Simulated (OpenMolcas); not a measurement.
# BNH3ClO (SMILES NB(O)Cl), step by step

Aim: a single-point energy (HF/ANO-R0), then a single-point energy (CASSCF(2,2)/ANO-R1), then an energy scan (CASPT2(2,2)/ANO-R1), then the energy along one coordinate (SC-NEVPT2(2,2)/ANO-R1), then the energy along one coordinate (MC-PDFT[tPBE](2,2)/ANO-R1) of BNH3ClO. 

The results are computed with OpenMolcas 26.06.

## 1. Starting point

The species is BNH3ClO (7 atoms), meant as a singlet with charge 0. SMILES: `NB(O)Cl`. Geometry: relaxed at PBE0-D4/def2-TZVP. This is one conformer, not always the lowest.

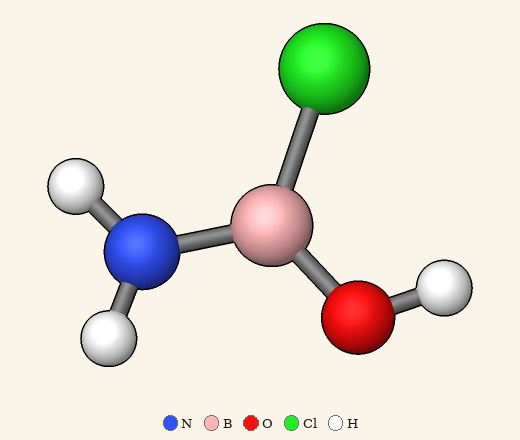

Viewed from a chosen angle; nitrogen blue, boron pink, oxygen red, chlorine green, hydrogen white.

## 2. The energy at HF/ANO-R0 (sfX2C) (run 1)

geom.xyz reads:

```xyz
7

N     -0.520100     0.976200    -0.014400
B      0.060900    -0.288100    -0.083300
O      1.097000    -0.622600     0.732400
Cl    -0.570000    -1.477100    -1.260400
H     -1.284200     1.257300    -0.599100
H     -0.194300     1.671700     0.633400
H      1.410800    -1.517400     0.591500
```

step1.input reads:

```
* BClH3NO Hartree-Fock

&GATEWAY
  Coord
  geom.xyz
  Basis
  ANO-R0
  Group
  NoSym

&SEWARD

&SCF
  PrOrbitals
  0

&LOCALISATION
  Occupied
  Freeze
  Pipek-Mezey

&LOCALISATION
  FileOrb
  $Project.LocOrb
  Virtual
  Pipek-Mezey
```

Started as:

```console
export MOLCAS_MEM=1860
pymolcas step1.input > step1.log
```

Output (excerpt; [...] marks lines left out):

```text
--- Start Module: gateway ---
[...]
--- Stop Module: gateway /rc=_RC_ALL_IS_WELL_ ---
[...]
      Basis functions           27
[...]
       Convergence after  11 Iterations
[...]
::    Total SCF energy                               -616.3857474826
[...]
      Total spin, S                                     0.0000000000
[...]
      Total electronic charge=   40.000000
      Total            charge=   -0.000000
[...]
      Dipole Moment (debye):
      Origin of the operator (angstrom)=   -0.1148   -0.6290   -0.4158
                   X=  3.5057E-01               Y=  7.4779E-01               Z=  6.9619E-01           Total=  1.0802E+00
      Quadrupole Moment (debye*angstrom):
[...]
--- Start Module: localisation ---
[...]
--- Stop Module: localisation /rc=_RC_ALL_IS_WELL_ ---
--- Start Module: localisation ---
[...]
--- Stop Module: localisation /rc=_RC_ALL_IS_WELL_ ---
[...]
```

Run time: 2.8 s. Hardware: 1 thread of Arm Neoverse V1, shared host; peak memory 0.41 GiB.

## 3. A single-point energy at CASSCF(2,2)/ANO-R1 (sfX2C, RICD fitting) (run 2)

geom.xyz is that of step 2.

step2.input reads:

```
* BClH3NO CASSCF
>>> EXPORT MOLCAS_PRINT=2

&gateway
 coord = geom.xyz
 basis = ANO-R0
 group = NoSym

&seward

&rasscf
 fileorb = $CurrDir/step1.LocOrb
 alter = 2
 1 14 20
 1 21 27
 spin = 1
 nactel = 2 0 0
 inactive = 19
 ras2 = 2
 orblisting = Nothing
>>> COPY $Project.RunFile RUNFIL1
>>> COPY $Project.RasOrb INPORB

&gateway
 coord = geom.xyz
 basis = ANO-R1
 group = NoSym
 ricd

&seward
>>> COPY $Project.RunFile RUNFIL2

&expbas

&rasscf
 fileorb = $Project.ExpOrb
 spin = 1
 nactel = 2 0 0
 inactive = 19
 ras2 = 2
 orblisting = Nothing
 orbappear = Compact
```

Started as:

```console
export MOLCAS_MEM=1860
pymolcas step2.input > step2.log
```

Output (excerpt; [...] marks lines left out):

```text
--- Start Module: gateway ---
[...]
      Basis functions           27
[...]
      Number of active orbitals                  2
[...]
      Spin quantum number                      0.0
[...]
      Active orbitals                            2
[...]
      Number of CSFs                             3
[...]
      Number of root(s) required                 1
[...]
      Convergence after 10 iterations
[...]
      printout of CI-coefficients larger than  0.05 for root  1
      energy=    -616.395629
      conf/sym  11     Coeff  Weight
             1  20   0.99763 0.99527
             3  02  -0.06881 0.00473
      Natural orbitals and occupation numbers for root  1
      sym 1:   1.990531   0.009469
      ************************************************************************************************************************
      *                                                    Final results                                                     *
[...]
::    RASSCF root number  1 Total energy:   -616.39562919
[...]
      Basis functions           75
[...]
      Convergence after 11 iterations
[...]
::    RASSCF root number  1 Total energy:   -616.98062095
[...]
      Total electronic charge=   40.000000
      Total            charge=   -0.000000
[...]
```

Run time: 8.4 s. Hardware: 1 thread of Arm Neoverse V1, shared host; peak memory 0.41 GiB.

## 4. An energy scan at CASPT2(2,2)/ANO-R1 (sfX2C, RICD fitting, ipea shift 0.25 Eh, pt2 variant SS) (run 3)

step3.input reads:

```
* BClH3NO CASPT2
>>> COPY $CurrDir/step2.RasOrb $Project.RasOrb
>>> ForEach K in (1, 2, 3, 4, 5, 6, 7, 8, 9)

&GATEWAY
 Coord=$CurrDir/point$K.xyz
 Basis=ANO-R1
 Group=NoSym
 RICD

&SEWARD

&RASSCF
 FileOrb=$Project.RasOrb
 Spin=1
 Nactel=2 0 0
 Inactive=19
 Ras2=2
 OrbListing=Nothing
 OrbAppear=Compact

&CASPT2
 Imaginary=0.2
 Frozen=8
>>> EndDo
```

Started as:

```console
export MOLCAS_MEM=1860
pymolcas step3.input > step3.log
```

Output:

```text
--- Start Module: gateway ---

                                              &GATEWAY

                       available to each process: 1.9 GB of memory, 1 thread

++    Symmetry information:
      ---------------------

                    Character Table for C1

                             E
                    a        1  x, y, xy, Rz, z, xz, Ry, yz, Rx, I
--

++    Basis set information:
      ----------------------

      Basis set label: N.ANO-R...3S2P1D.

      Electronic valence basis set:
      ------------------
      Associated Effective Charge   7.000000 au
      Associated Actual Charge      7.000000 au
      Nuclear Model: Finite nucleus - Gaussian distribution
        Gaussian exponent, Xi/bohr**(-2):  6.28656E+08

      Shell  nPrim  nBasis  Cartesian Spherical Contaminant
         s      13       3        X
         p       8       2        X
         d       4       1                 X

      Basis set label: B.ANO-R...3S2P1D.

      Electronic valence basis set:
      ------------------
      Associated Effective Charge   5.000000 au
      Associated Actual Charge      5.000000 au
      Nuclear Model: Finite nucleus - Gaussian distribution
        Gaussian exponent, Xi/bohr**(-2):  7.11787E+08

      Shell  nPrim  nBasis  Cartesian Spherical Contaminant
         s      12       3        X
         p       7       2        X
         d       3       1                 X

      Basis set label: O.ANO-R...3S2P1D.

      Electronic valence basis set:
      ------------------
      Associated Effective Charge   8.000000 au
      Associated Actual Charge      8.000000 au
      Nuclear Model: Finite nucleus - Gaussian distribution
        Gaussian exponent, Xi/bohr**(-2):  5.86314E+08

      Shell  nPrim  nBasis  Cartesian Spherical Contaminant
         s      13       3        X
         p       8       2        X
         d       4       1                 X

      Basis set label: CL.ANO-R...4S3P1D.

      Electronic valence basis set:
      ------------------
      Associated Effective Charge  17.000000 au
      Associated Actual Charge     17.000000 au
      Nuclear Model: Finite nucleus - Gaussian distribution
        Gaussian exponent, Xi/bohr**(-2):  3.84638E+08

      Shell  nPrim  nBasis  Cartesian Spherical Contaminant
         s      17       4        X
         p      11       3        X
         d       7       1                 X

      Basis set label: H.ANO-R...2S1P.

      Electronic valence basis set:
      ------------------
      Associated Effective Charge   1.000000 au
      Associated Actual Charge      1.000000 au
      Nuclear Model: Finite nucleus - Gaussian distribution
        Gaussian exponent, Xi/bohr**(-2):  2.12482E+09

      Shell  nPrim  nBasis  Cartesian Spherical Contaminant
         s       7       2        X
         p       4       1        X
--

++    Molecular structure info:
      -------------------------

                    ************************************************
                    **** Cartesian Coordinates / bohr, angstrom ****
                    ************************************************

     Center  Label                x              y              z                     x              y              z
        1      N1              -0.873210       1.606173      -0.040213             -0.462083       0.849950      -0.021280
        2      B2               0.115084      -0.544430      -0.157414              0.060900      -0.288100      -0.083300
        3      O3               2.073030      -1.176543       1.384035              1.097000      -0.622600       0.732400
        4      CL4             -1.077144      -2.791314      -2.381811             -0.570000      -1.477100      -1.260400
        5      H5              -2.317150       2.137375      -1.145136             -1.226183       1.131050      -0.605980
        6      H6              -0.257538       2.920477       1.183951             -0.136283       1.545450       0.626520
        7      H7               2.666026      -2.867470       1.117773              1.410800      -1.517400       0.591500

                    ***************************************
                    *    InterNuclear Distances / bohr    *
                    ***************************************

               1 N1            2 B2            3 O3            4 CL4           5 H5            6 H6
    1 N1       0.000000
    2 B2       2.369716        0.000000
    3 O3       4.295617        2.570833        0.000000
    4 CL4      4.986237        3.379029        5.168431        0.000000
    5 H5       1.894200        3.752790        6.054126        5.230579        0.000000
    6 H6       1.898691        3.734125        4.717749        6.783139        3.206229        0.000000
    7 H7       5.820705        3.678304        1.811567        5.124861        7.416284        6.484747

               7 H7
    7 H7       0.000000

                    *******************************************
                    *    InterNuclear Distances / angstrom    *
                    *******************************************

               1 N1            2 B2            3 O3            4 CL4           5 H5            6 H6
    1 N1       0.000000
    2 B2       1.254000        0.000000
    3 O3       2.273143        1.360426        0.000000
    4 CL4      2.638603        1.788105        2.735016        0.000000
    5 H5       1.002367        1.985891        3.203705        2.767903        0.000000
    6 H6       1.004744        1.976014        2.496525        3.589483        1.696663        0.000000
    7 H7       3.080184        1.946475        0.958640        2.711960        3.924529        3.431580

[... 160 lines left out ...]
      Convergence after  9 iterations
[... 12 lines left out ...]
      conf/sym  11     Coeff  Weight
[... 14 lines left out ...]
      RASSCF energy for state  1                   -616.95469340
[... 42 lines left out ...]
      Dipole Moment (debye):
[... 106 lines left out ...]
      Imaginary shift                            0.20
[... 51 lines left out ...]
      Total energy:            -617.5323229380
[... 317 lines left out ...]
                                         RASSCF iterations: Energy and convergence statistics
[... 21 lines left out ...]
      energy=    -616.980618
[... 11 lines left out ...]
++    Final optimization conditions:
[... 17 lines left out ...]
      Von Neumann Entropy (Root   1) =  0.04238
[... 94 lines left out ...]
 ###    WARNING: User changed nr of frozen orbitals.                         ###
[... 89 lines left out ...]
      Reference energy:        -616.9806177556
[... 252 lines left out ...]
      Nuclear repulsion energy =  141.48193788
[... 89 lines left out ...]
      printout of CI-coefficients larger than  0.05 for root  1
[... 9 lines left out ...]
      *                                                    Final results                                                     *
[... 19 lines left out ...]
::    RASSCF root number  1 Total energy:   -616.97132690
[... 83 lines left out ...]
      Spin density orbitals for root   1 are written to the SPDORB.1 file
[... 98 lines left out ...]
  FINAL CASPT2 RESULT:
[... 30 lines left out ...]
::    CASPT2 Root  1     Total energy:   -617.54796542
[... 299 lines left out ...]
      Note: transformation to natural orbitals
[... 8 lines left out ...]
      Natural orbitals and occupation numbers for root  1
[... 20 lines left out ...]
      Final state energy(ies):
[... 85 lines left out ...]
      Natural orbitals for root   1 are written to the RASORB.1 file
[... 72 lines left out ...]
 Compute H0 matrices for state    1
[... 34 lines left out ...]
      Reference weight:           0.84214
[... 314 lines left out ...]
      Convergence after 10 iterations
[... 12 lines left out ...]
      conf/sym  11     Coeff  Weight
[... 14 lines left out ...]
      RASSCF energy for state  1                   -616.86782053
[... 42 lines left out ...]
      Dipole Moment (debye):
[... 106 lines left out ...]
      Imaginary shift                            0.20
[... 50 lines left out ...]
      Total energy:            -617.4389539695
[... 306 lines left out ...]
                                         RASSCF iterations: Energy and convergence statistics
[... 21 lines left out ...]
      energy=    -616.803320
[... 11 lines left out ...]
++    Final optimization conditions:
[... 17 lines left out ...]
      Von Neumann Entropy (Root   1) =  0.36681
[... 93 lines left out ...]
 ###    WARNING: User changed nr of frozen orbitals.                         ###
[... 87 lines left out ...]
      Reference energy:        -616.8033195496
[... 241 lines left out ...]
      Nuclear repulsion energy =  122.88573583
[... 89 lines left out ...]
      printout of CI-coefficients larger than  0.05 for root  1
[... 9 lines left out ...]
      *                                                    Final results                                                     *
[... 19 lines left out ...]
::    RASSCF root number  1 Total energy:   -616.75641909
[... 82 lines left out ...]
      Spin density orbitals for root   1 are written to the SPDORB.1 file
[... 96 lines left out ...]
  FINAL CASPT2 RESULT:
[... 30 lines left out ...]
::    CASPT2 Root  1     Total energy:   -617.31480550
[... 299 lines left out ...]
      Note: transformation to natural orbitals
[... 8 lines left out ...]
      Natural orbitals and occupation numbers for root  1
[... 20 lines left out ...]
      Final state energy(ies):
[... 84 lines left out ...]
      Natural orbitals for root   1 are written to the RASORB.1 file
[... 72 lines left out ...]
 Compute H0 matrices for state    1
[... 32 lines left out ...]
      Reference weight:           0.84715
[... 314 lines left out ...]
      Convergence after  9 iterations
[... 12 lines left out ...]
      conf/sym  11     Coeff  Weight
[... 14 lines left out ...]
      RASSCF energy for state  1                   -616.78544384
[... 42 lines left out ...]
      Dipole Moment (debye):
[... 29 lines left out ...]
      Natural Bond Order analysis for root number:  1

++    Natural Bond Order analysis
      ---------------------------
      Based on LoProp computed density
      -------------------------------------------------------------------------------------
      Atom A       Atom B       Bond Order
      -------------------------------------------------------------------------------------
      NBO located      0.998 non-bonded electrons on atom N1
      NBO located      0.995 non-bonded electrons on atom B2
      NBO located      0.999 non-bonded electrons on atom O3
      NBO located      0.999 non-bonded electrons on atom CL4
      NBO located      1.000 non-bonded electrons on atom CL4
      NBO located      1.000 non-bonded electrons on atom CL4
      NBO located      1.000 non-bonded electrons on atom CL4
      NBO located      1.000 non-bonded electrons on atom CL4
      The remaining   14.012 electrons are to be considered as diffuse
--

--

      Average orbitals are written to the RASORB file
      Natural orbitals for root   1 are written to the RASORB.1 file
      Spin density orbitals for root   1 are written to the SPDORB.1 file

--- Stop Module: rasscf /rc=_RC_ALL_IS_WELL_ ---
--- Module rasscf spent 1 second ---

--- Start Module: caspt2 ---

                                              &CASPT2

                       available to each process: 1.9 GB of memory, 1 thread

 ###############################################################################
 ###    WARNING: User changed nr of frozen orbitals.                         ###
 ###############################################################################

++    Wave function specifications:
      -----------------------------

      Number of closed shell electrons          22
      Number of electrons in active shells       2
      Max number of holes in RAS1 space          0
      Max number of electrons in RAS3 space      0
      Number of inactive orbitals               11
      Number of active orbitals                  2
      Number of secondary orbitals              54
      Spin quantum number                      0.0
      State symmetry                             1
      Number of CSFs                             3
      Number of CASSCF root(s) available         1
      CASPT2 state passed to geometry opt.       1
      A file JOBMIX will be created
      This is a CASSCF or RASSCF reference function
--

++    Orbital specifications:
      -----------------------

      Symmetry species                           1
                                                 a
      Frozen orbitals                            8
      Inactive orbitals                         11
      Active orbitals                            2
      Secondary orbitals                        54
      Deleted orbitals                           0
      Number of basis functions                 75
--

++    CASPT2 specifications:
      ----------------------

      Type of calculation                        SS-CASPT2
      Fock operator                              state-specific
      IPEA shift                                 0.25
      Real shift                                 0.00
      Imaginary shift                            0.20
      The input orbitals will be transformed to quasi-canonical
--

--------------------------------------------------------------------------------
 Estimated memory requirements:
  POLY3 :                   250070
  RHS:                      463976
  SIGMA :                   446020
  PRPCTL:                        0
 Available workspace:    232487062

++ CASPT2 computation for group   1

********************************************************************************
 Multi-State initialization phase begins for group   1
--------------------------------------------------------------------------------
********************************************************************************
 Compute H0 matrices for state    1
--------------------------------------------------------------------------------
--------------------------------------------------------------------------------
 H0 matrices have been computed.

********************************************************************************
  CASPT2 EQUATION SOLUTION
--------------------------------------------------------------------------------

  Total nr of CASPT2 parameters:
   Before reduction:      265346
   After  reduction:      258069

 Variance of |WF0>:       1.9370536130

 The contributions to the second order correlation energy in atomic units.
-----------------------------------------------------------------------------------------------------------------------------
  IT.      VJTU        VJTI        ATVX        AIVX        VJAI        BVAT        BJAT        BJAI        TOTAL       RNORM
-----------------------------------------------------------------------------------------------------------------------------
   1     0.000000   -0.000000    0.000000   -0.010099   -0.016068   -0.000030   -0.055740   -0.461919   -0.543857    0.001220
   2     0.000000   -0.000000    0.000000   -0.010140   -0.016076   -0.000030   -0.055788   -0.461936   -0.543971    0.000135
   3     0.000000   -0.000000    0.000000   -0.010141   -0.016076   -0.000030   -0.055789   -0.461935   -0.543971    0.000017
   4     0.000000   -0.000000    0.000000   -0.010141   -0.016076   -0.000030   -0.055788   -0.461934   -0.543969    0.000001
-----------------------------------------------------------------------------------------------------------------------------

  FINAL CASPT2 RESULT:

      Reference energy:        -616.7854438363
      E2 (Non-variational):      -0.5439691791
      Shift correction:          -0.0027801791
      E2 (Variational):          -0.5467493582
      Total energy:            -617.3321931945
      Residual norm:              0.0000001180
      Reference weight:           0.84726

      Contributions to the CASPT2 correlation energy
      Active & Virtual Only:         -0.0000302215
      One Inactive Excited:          -0.0659285769
      Two Inactive Excited:          -0.4780103807

++ Denominators, etc.
--------------------------------------------------------------------------------------------------------------
 Report on small energy denominators, large coefficients, and large energy contributions.
CASE  SYMM ACTIVE-MIX  NON-ACTIVE INDICES          DENOMINATOR     RHS VALUE       COEFFICIENT     CONTRIBUTION
AIVX     1  Mu1.0004  In1.011 Se1.063               3.28756835     -0.08883850      0.02672455     -0.00237417
BJAIP    1  Se1.024 In1.015 Se1.024 In1.015         1.41416090      0.04769505     -0.03306553     -0.00157706
BJAIP    1  Se1.037 In1.017 Se1.037 In1.017         2.33354423      0.06688761     -0.02845451     -0.00190325
BJAIM    1  Se1.024 In1.016 Se1.027 In1.017         1.49732006     -0.03924695      0.02573491     -0.00101002
BJAIM    1  Se1.036 In1.017 Se1.036 In1.018         2.32134603     -0.08175635      0.03496302     -0.00285845
BJAIM    1  Se1.037 In1.017 Se1.040 In1.018         2.44014173     -0.07764830      0.03165290     -0.00245779
--

   (Skipping property calculation,
    use PROP keyword to activate)
--

  Total CASPT2 energies:
::    CASPT2 Root  1     Total energy:   -617.33219319

  A NEW JOBIPH FILE NAMED 'JOBMIX' IS PREPARED.
********************************************************************************
--- Stop Module: caspt2 /rc=_RC_ALL_IS_WELL_ ---

>>> END FOREACH

.##################.
.# Happy landing! #.
.##################.

    Timing: Wall=55.29 User=48.50 System=6.63
```

It took 56 s on 1 thread of Arm Neoverse V1, shared host; peak memory 0.084 GiB.

The scan, from its lowest point:

```csv
B2–N1 (Å),energy (kJ/mol)
1.254,67.3
1.393,0.0
1.532,26.3
1.741,137.4
2.020,312.5
2.368,496.2
2.786,638.4
3.343,597.5
4.179,592.8
```

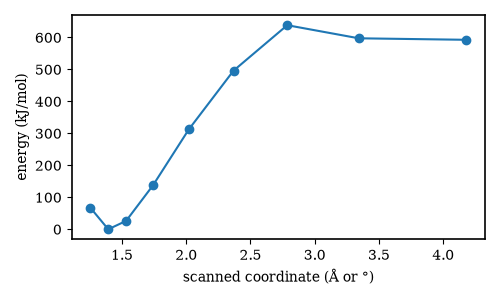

Energy along the scan.

Past 2.79 Å the energy drops again. On a bond that is being broken this is more likely a change to another orbital solution than a real barrier; the points needn't lie on one state.

[end of part 1 of 3]
